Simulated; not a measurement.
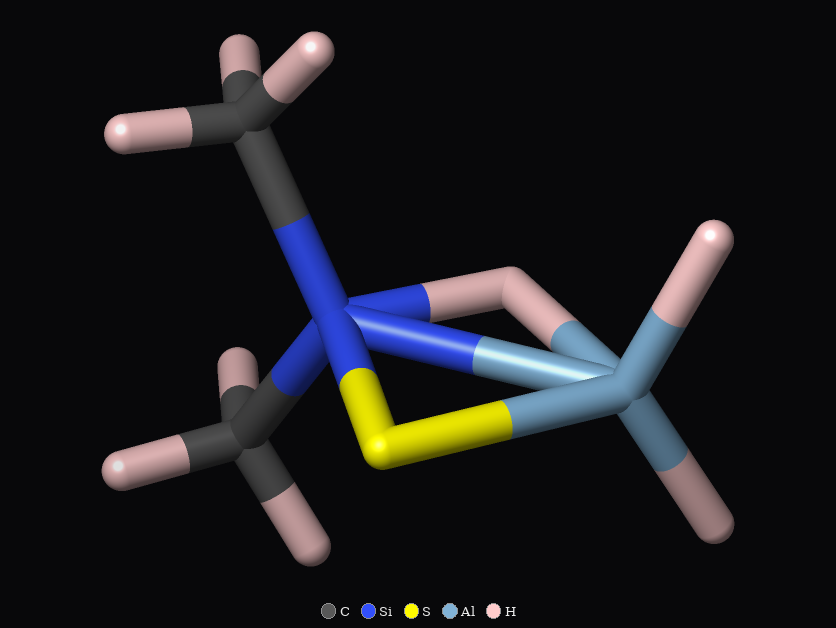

Starting geometry of the run.

Input:

```yaml
crystal:
  periodic: [false, false, false]
  atoms:
    - {symbol: C, position_ang: [-1.734271, 0.823686, 0.288939]}
    - {symbol: Si, position_ang: [-0.202530, -0.183396, -0.012490]}
    - {symbol: C, position_ang: [0.197550, -1.362866, 1.365966]}
    - {symbol: S, position_ang: [-0.006185, -0.963460, -1.949723]}
    - {symbol: Al, position_ang: [1.642692, 0.554898, -1.795173]}
    - {symbol: H, position_ang: [-1.848554, 1.586578, -0.482781]}
    - {symbol: H, position_ang: [-1.704699, 1.307978, 1.268006]}
    - {symbol: H, position_ang: [-2.611768, 0.172299, 0.253435]}
    - {symbol: H, position_ang: [0.971206, 0.855384, -0.006874]}
    - {symbol: H, position_ang: [-0.554183, -2.156226, 1.397459]}
    - {symbol: H, position_ang: [1.171448, -1.826744, 1.201635]}
    - {symbol: H, position_ang: [0.202902, -0.855250, 2.333610]}
    - {symbol: H, position_ang: [1.374026, 1.990771, -2.404968]}
    - {symbol: H, position_ang: [3.089367, 0.027146, -1.428243]}
basis:
  gaussian: {orbitals: def2-SVP}
hamiltonian: {xc: {name: revPBE}}
md: {timestep: 2 fs, n_steps: 50, ensemble: nve, temperature: 300, initial_velocities: maxwell_boltzmann, seed: 313}
```

Command:

```sh
dft run in.yaml --threads 4 --pin off --events-out ev --progress --plain --max-ram 10444MiB
```

What the program printed (its end):

```
mean field -27517.17611026 eV, -1011.2375702400 hartree, gradient 2.1e-5 eV, S^2 0.000000; 1 other end points of the search recorded, 0 dependent functions left out
the calculation of the forces begins
reference -27517.17617012 eV, -1011.2375724401 hartree; 32, 32 occupied and 95, 95 virtual orbitals, 1432 factors
md step    50: t =   100.00 fs  T =   100.8 K  F+E_penalty+E_count = -27517.17611026 eV  E_kin = 0.156354 eV  conserved = -27517.01975651 eV  (29 SCF iters)
Total energy: -27517.17617012 eV, -1011.2375724401 hartree
Atom 0 at    -1.975262     0.637414     0.406145 Å, force    -0.377807    -0.479628     0.965659 eV/Å
Atom 1 at    -0.260407    -0.100278     0.127203 Å, force    -0.080577    -1.078332    -0.326808 eV/Å
Atom 2 at     0.152917    -1.426237     1.457028 Å, force     0.931429     1.067118     1.172146 eV/Å
Atom 3 at     0.002189    -0.845475    -1.976561 Å, force     0.098234     0.415624     0.763253 eV/Å
Atom 4 at     1.843160     0.476739    -2.021151 Å, force    -0.385298     0.364905    -0.691559 eV/Å
Atom 5 at    -2.085344     1.536691    -0.210412 Å, force    -0.276160     0.212738    -0.373603 eV/Å
Atom 6 at    -2.108674     0.969947     1.501426 Å, force     0.090749    -0.540416    -1.094379 eV/Å
Atom 7 at    -2.737329    -0.159506     0.125146 Å, force     0.363104     0.813424     0.291831 eV/Å
Atom 8 at     0.739062     0.997917     0.173138 Å, force     0.498518     0.539768     0.174590 eV/Å
Atom 9 at    -0.542301    -2.269025     1.450923 Å, force    -0.329752    -0.446794    -0.189185 eV/Å
Atom 10 at     1.210722    -1.810279     1.345861 Å, force    -0.660287     0.157258    -0.031641 eV/Å
Atom 11 at     0.089492    -0.969908     2.528705 Å, force     0.052240    -0.418595    -1.381381 eV/Å
Atom 12 at     1.886450     1.628988    -3.290458 Å, force     0.094494    -0.726585     0.919732 eV/Å
Atom 13 at     3.021281     0.175503    -0.964432 Å, force    -0.018887     0.119515    -0.198655 eV/Å
Dipole moment:    -0.114245     0.077521     0.464956 e Å
```

The calculation finished and met its thresholds.

Timing: the run behind this (14 atoms in its input) needed 82 s of wall time on 4 threads of Arm Neoverse V1. The host was shared, so the time is rough. The program was a development build.
